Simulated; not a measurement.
YbC: single-point calculation

YbC (2 atoms in the cell), computed with DFT, PBE, plane waves, PAW, Ueff = 6 eV on Yb f.

The structure was built on a prototype by a generator; it need not be a known phase. The run did not end well. Figures and captions count atoms from 1; the log counts them from 0 in places.

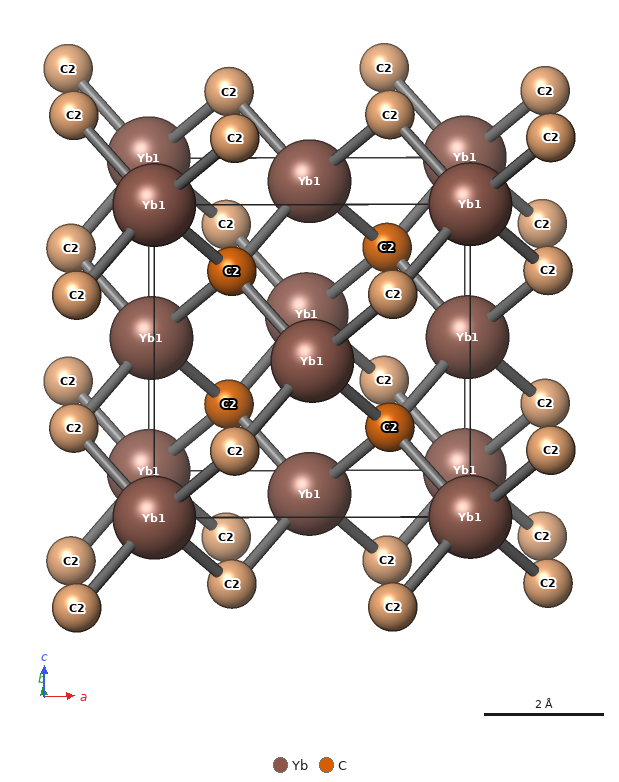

Fig. 1: The structure (ball-and-stick view of the cell 4 times as large as that of the calculation, set on its symmetry axes, seen at an oblique angle; neighbours outside the cell are drawn fainter; atoms are numbered from 1 in the order of the input). Near neighbours in the crystal (not all of them lie inside the picture): Yb has 4 C at 2.30 Å; C has 4 Yb at 2.30 Å.

### Input file
```yaml
crystal:
  lattice:
    - [0.0, 2.660792895, 2.660792895]
    - [2.660792895, 0.0, 2.660792895]
    - [2.660792895, 2.660792895, 0.0]
  atoms:
    - { symbol: Yb, position: [0.0, 0.0, 0.0], spin: 1.0 }
    - { symbol: C, position: [0.25, 0.25, 0.25] }
basis:
  ecutwfc: "40.4 Ry"
  ecutrho_ratio: 4
kpoints:
  mp_grid: { grid: [10, 10, 10] }
hamiltonian:
  xc: pbe
  hubbard: { sites: [{ species: Yb, l: f, u_eff: 6.0 }] }
scf:
  occupations: { method: gaussian, width: 0.05 }
output:
  forces: true
  stress: true
magnetization:
  spin_polarized: true
accuracy: low
```

Launch command:
```bash
dft run input.yaml --threads 2 --pin off --max-ram 2662MiB --backend cpu --events-out ev --progress --plain --runs-dir out
```

### Log
```
Yb: projections on atomic orbitals take those of the free atom [Kr 4d10] 4f14 5s2 5p6 5d0 6s2, of charge +0.00 (hamiltonian.pseudopotentials.projection_atoms); the dataset's partial waves leave at most 1.5e-4 of an orbital's norm unspanned inside its sphere
C: projections on atomic orbitals take those of the free atom [He] 2s2 2p2, of charge +0.00 (hamiltonian.pseudopotentials.projection_atoms); the dataset's partial waves leave at most 3.7e-9 of an orbital's norm unspanned inside its sphere
Engine: dft, aarch64-unknown-linux-gnu
Pseudopotentials: kind: paw
Pseudopotential: Yb, paw, valence charge 24, recommended cutoff 420 eV (normal), Yb.paw
Pseudopotential: C, paw, valence charge 4, recommended cutoff 420 eV (normal), C.paw
Functional definition: PBE
  parameter kappa = 0.804
  parameter beta = 0.06672455060314922
  exchange = pbe_x(kappa = kappa, mu = beta*pi^2/3)
  correlation = pbe_c(beta = beta)
Crystal: 2 atoms, lattice volume = 37.676 Å³
Basis set: ecut = 549.6700021689576 eV, 1067 PW (Γ), exchange–correlation on 60×60×60 points (8 copies of the dense FFT grid, shifted against one another)
Bands: 21, of which v1, the nominal top of the filled ones, is band 14 counted from 1 (13 counted from 0)
Symmetry: 24 space group operations
Space group: F-43m (ITA 216), of the structure as read, at distance tolerance 3.4e-5 Å
Magnetic group: BNS 216.74 (UNI 1576), of the structure as read, at distance tolerance 3.4e-5 Å
k-points: 47 of 1000 (time reversal used)
Non-local potential: Yb, projectors of the file, l = 0: 3, l = 1: 2, l = 2: 2, l = 3: 3
Non-local potential: C, projectors of the file, l = 0: 2, l = 1: 2, l = 2: 1
PAW form: soft (Blöchl's): semilocal exchange-correlation on the pseudo side does not see the compensation charge
PAW one-centre angular grid: Yb, 590 points (default); XC on 64 Gauss nodes
PAW one-centre angular grid: C, 110 points (default); XC on 64 Gauss nodes
Initial density: superposition of atomic densities (chi_scale 0.1, normalization cell)
Initial wavefunctions: pseudopotential atomic-orbital guess
Functional: x = pbe(κ = 0.804, μ = 0.2195149727645171), c = pbe(β = 0.06672455060314922)
SCF iter   1: F=—  HF=-14044.821404 eV  |F-HF|=—  |Δ(HF+E_count)|=         —  Δρ=7.78e-2 (↑7.64e-2 ↓7.78e-2)  dr2=1.20e1  dr2_m=3.60e-4  M=0.986 μB ∫|m|=0.998 μB  β_m=0.30  ethr=3.10e-3  ⟨swp⟩=5.7  Hψ=8869  notcnv=0  defer=10
preconditioner: auto → Kerker (q_TF=auto, 2.597 Å⁻¹)  [metal: Δε(μ)=0.010 eV  Ē_g=14.818 eV  σ=0.050 eV  W_gap=0.11  n_scr=14 (ndim 8)  ℏωp=30.8 eV  f_vac=0.000  D(μ)=0.74/eV (n_scr^D=0)]
spin=Collinear: Kerker preconditioning applied to the charge; magnetization (m = ρ↑ − ρ↓) channel mixes plain (no charge-response kernel on spin).
SCF iter   2: F=—  HF=-14043.481991 eV  |F-HF|=—  |Δ(HF+E_count)|=    1.34e0  Δρ=4.16e-2 (↑4.14e-2 ↓4.16e-2)  dr2=4.10e0  dr2_m=1.42e-4  M=0.974 μB ∫|m|=0.989 μB  β_m=0.41  ethr=3.10e-3  ⟨swp⟩=2.0  Hψ=4218  notcnv=0
SCF iter   3: F=—  HF=-14043.184277 eV  |F-HF|=—  |Δ(HF+E_count)|=   2.98e-1  Δρ=2.33e-2 (↑2.06e-2 ↓2.33e-2)  dr2=8.47e-1  dr2_m=1.07e-3  M=1.004 μB ∫|m|=1.010 μB  β_m=0.43  ethr=3.10e-3  ⟨swp⟩=2.4  Hψ=3919  notcnv=0  defer=1
SCF iter   4: F=—  HF=-14043.128182 eV  |F-HF|=—  |Δ(HF+E_count)|=   5.61e-2  Δρ=1.05e-2 (↑9.55e-3 ↓1.05e-2)  dr2=1.12e-1  dr2_m=4.19e-4  M=1.009 μB ∫|m|=1.013 μB  β_m=0.72  ethr=3.03e-3  ⟨swp⟩=3.2  Hψ=4250  notcnv=0  defer=1
SCF iter   5: F=—  HF=-14043.125513 eV  |F-HF|=—  |Δ(HF+E_count)|=   2.67e-3  Δρ=2.45e-3 (↑2.38e-3 ↓2.45e-3)  dr2=8.68e-3  dr2_m=6.52e-6  M=1.010 μB ∫|m|=1.011 μB  β_m=0.86  ethr=4.00e-4  ⟨swp⟩=2.7  Hψ=4851  notcnv=0
SCF iter   6: F=—  HF=-14043.134662 eV  |F-HF|=—  |Δ(HF+E_count)|=   9.15e-3  Δρ=1.58e-3 (↑1.14e-3 ↓1.58e-3)  dr2=3.93e-3  dr2_m=1.30e-4  M=1.002 μB ∫|m|=1.002 μB  β_m=0.86  ethr=3.10e-5  ⟨swp⟩=2.0  Hψ=3951  notcnv=0
SCF iter   7: F=—  HF=-14043.134596 eV  |F-HF|=—  |Δ(HF+E_count)|=   6.59e-5  Δρ=8.83e-4 (↑3.16e-4 ↓8.83e-4)  dr2=5.75e-4  dr2_m=5.97e-5  M=0.997 μB ∫|m|=0.999 μB  β_m=0.93  ethr=1.40e-5  ⟨swp⟩=2.7  Hψ=3693  notcnv=0
SCF iter   8: F=—  HF=-14043.134657 eV  |F-HF|=—  |Δ(HF+E_count)|=   6.11e-5  Δρ=4.63e-4 (↑1.54e-4 ↓4.63e-4)  dr2=3.35e-5  dr2_m=2.95e-5  M=0.994 μB ∫|m|=0.999 μB  β_m=0.79  ethr=2.05e-6  ⟨swp⟩=2.0  Hψ=3757  notcnv=0
SCF iter   9: F=—  HF=-14042.008023 eV  |F-HF|=—  |Δ(HF+E_count)|=         —  Δρ=1.51e-1 (↑1.00e-1 ↓1.51e-1)  dr2=1.10e0  dr2_m=5.41e0  M=-0.803 μB ∫|m|=0.803 μB  β_m=0.79  ethr=1.20e-7  ⟨swp⟩=2.0  Hψ=2647  notcnv=0
Mixer restart at iter 9: flushing history
SCF iter  10: F=—  HF=-14043.056676 eV  |F-HF|=—  |Δ(HF+E_count)|=    1.05e0  Δρ=3.43e-2 (↑3.43e-2 ↓2.22e-2)  dr2=6.05e-2  dr2_m=2.58e-1  M=-0.920 μB ∫|m|=0.920 μB  β_m=0.86  ethr=1.20e-7  ⟨swp⟩=6.3  Hψ=10504  notcnv=0
SCF iter  11: F=—  HF=-14045.505834 eV  |F-HF|=—  |Δ(HF+E_count)|=    2.45e0  Δρ=8.63e-2 (↑8.63e-2 ↓3.28e-2)  dr2=4.43e0  dr2_m=2.56e-1  M=-0.615 μB ∫|m|=0.616 μB  β_m=0.58  ethr=1.20e-7  ⟨swp⟩=5.7  Hψ=9464  notcnv=0  recentre
SCF iter  12: F=—  HF=-14042.777503 eV  |F-HF|=—  |Δ(HF+E_count)|=    2.73e0  Δρ=1.54e-2 (↑1.54e-2 ↓7.63e-3)  dr2=1.92e-1  dr2_m=1.47e-2  M=-0.867 μB ∫|m|=0.867 μB  β_m=0.79  ethr=1.20e-7  ⟨swp⟩=7.4  Hψ=11488  notcnv=0
SCF iter  13: F=—  HF=-14042.868373 eV  |F-HF|=—  |Δ(HF+E_count)|=   9.09e-2  Δρ=1.10e-2 (↑1.10e-2 ↓8.75e-3)  dr2=3.68e-2  dr2_m=2.18e-2  M=-1.252 μB ∫|m|=1.254 μB  β_m=0.89  ethr=1.20e-7  ⟨swp⟩=5.9  Hψ=10273  notcnv=0
SCF iter  14: F=—  HF=-14042.880311 eV  |F-HF|=—  |Δ(HF+E_count)|=   1.19e-2  Δρ=6.02e-3 (↑6.02e-3 ↓5.61e-3)  dr2=1.70e-3  dr2_m=1.15e-2  M=-1.328 μB ∫|m|=1.330 μB  β_m=0.95  ethr=1.20e-7  ⟨swp⟩=6.5  Hψ=8813  notcnv=0
SCF iter  15: F=—  HF=-14042.902673 eV  |F-HF|=—  |Δ(HF+E_count)|=   2.24e-2  Δρ=3.62e-3 (↑1.31e-3 ↓3.62e-3)  dr2=3.12e-3  dr2_m=1.89e-3  M=-1.501 μB ∫|m|=1.506 μB  β_m=0.95  ethr=1.20e-7  ⟨swp⟩=3.7  Hψ=5679  notcnv=0
SCF iter  16: F=—  HF=-14042.905330 eV  |F-HF|=—  |Δ(HF+E_count)|=   2.66e-3  Δρ=4.29e-3 (↑4.29e-3 ↓2.46e-3)  dr2=1.22e-3  dr2_m=3.82e-3  M=-1.641 μB ∫|m|=1.647 μB  β_m=0.88  ethr=1.20e-7  ⟨swp⟩=3.8  Hψ=5491  notcnv=0
SCF iter  17: F=—  HF=-14042.903428 eV  |F-HF|=—  |Δ(HF+E_count)|=   1.90e-3  Δρ=1.91e-3 (↑1.91e-3 ↓1.49e-3)  dr2=1.41e-4  dr2_m=9.85e-4  M=-1.680 μB ∫|m|=1.686 μB  β_m=0.94  ethr=1.20e-7  ⟨swp⟩=3.1  Hψ=4655  notcnv=0
SCF iter  18: F=—  HF=-14042.903607 eV  |F-HF|=—  |Δ(HF+E_count)|=   1.79e-4  Δρ=7.66e-4 (↑7.66e-4 ↓2.91e-4)  dr2=3.43e-4  dr2_m=2.01e-5  M=-1.704 μB ∫|m|=1.710 μB  β_m=0.97  ethr=1.20e-7  ⟨swp⟩=2.6  Hψ=3690  notcnv=0
Symmetry: 8 space group operations
k-points: 102 of 1000 (time reversal used)
Initial density: handed on by an earlier stage of this run
SCF iter   1: F=—  HF=-14043.139717 eV  |F-HF|=—  |Δ(HF+E_count)|=         —  Δρ=1.89e-2 (↑1.01e-3 ↓1.89e-2)  dr2=2.01e-2  dr2_m=3.13e-2  M=0.951 μB ∫|m|=1.008 μB  ethr=3.57e-6  ⟨swp⟩=7.3  Hψ=24974  notcnv=0  defer=87
iteration 1: the SCF starts in the orbital order of the open f shells that the search before it chose, by its bands or by converging an SCF in each of two, with that order's moments; the next order that was found lies 232 meV higher
preconditioner: auto → Kerker (q_TF=auto, 2.597 Å⁻¹)  [metal: Δε(μ)=0.028 eV  Ē_g=15.708 eV  σ=0.050 eV  W_gap=0.30  n_scr=14 (ndim 8)  ℏωp=30.8 eV  f_vac=0.002  D(μ)=1.24/eV (n_scr^D=14)]
spin=Collinear: Kerker preconditioning applied to the charge; magnetization (m = ρ↑ − ρ↓) channel mixes plain (no charge-response kernel on spin).
SCF iter   2: F=—  HF=-14043.150836 eV  |F-HF|=—  |Δ(HF+E_count)|=   1.11e-2  Δρ=3.97e-3 (↑2.16e-3 ↓3.97e-3)  dr2=1.54e-2  dr2_m=4.15e-4  M=0.951 μB ∫|m|=1.033 μB  β_m=0.30  ethr=3.57e-6  ⟨swp⟩=2.8  Hψ=12623  notcnv=0
SCF iter   3: F=—  HF=-14043.146269 eV  |F-HF|=—  |Δ(HF+E_count)|=   4.57e-3  Δρ=1.08e-3 (↑7.00e-4 ↓1.08e-3)  dr2=1.42e-3  dr2_m=7.65e-5  M=0.941 μB ∫|m|=1.027 μB  β_m=0.30  ethr=3.57e-6  ⟨swp⟩=2.1  Hψ=9613  notcnv=0  defer=320
Error: SIGTERM received: cancelled by the caller after 3 completed SCF iterations
```

### What the run reported

| quantity | value |
| --- | --- |
| outcome | stopped at the time limit |
| space group (tolerance 0.01 Å) | F-43m (216) |
| hardware | 2 threads of Arm Neoverse N1, 98 GiB of memory available, shared host |
| wall time | 63 s (CPU time 2 min) |
| peak memory | 0.54 GiB |

Settings chosen away from the usual ones: accuracy = "low", basis.ecutwfc = "40.4 Ry". The run was cut off by its time limit, so the output is incomplete. The program warns: cancelled by the caller after 3 completed SCF iterations. The input asks for low accuracy.
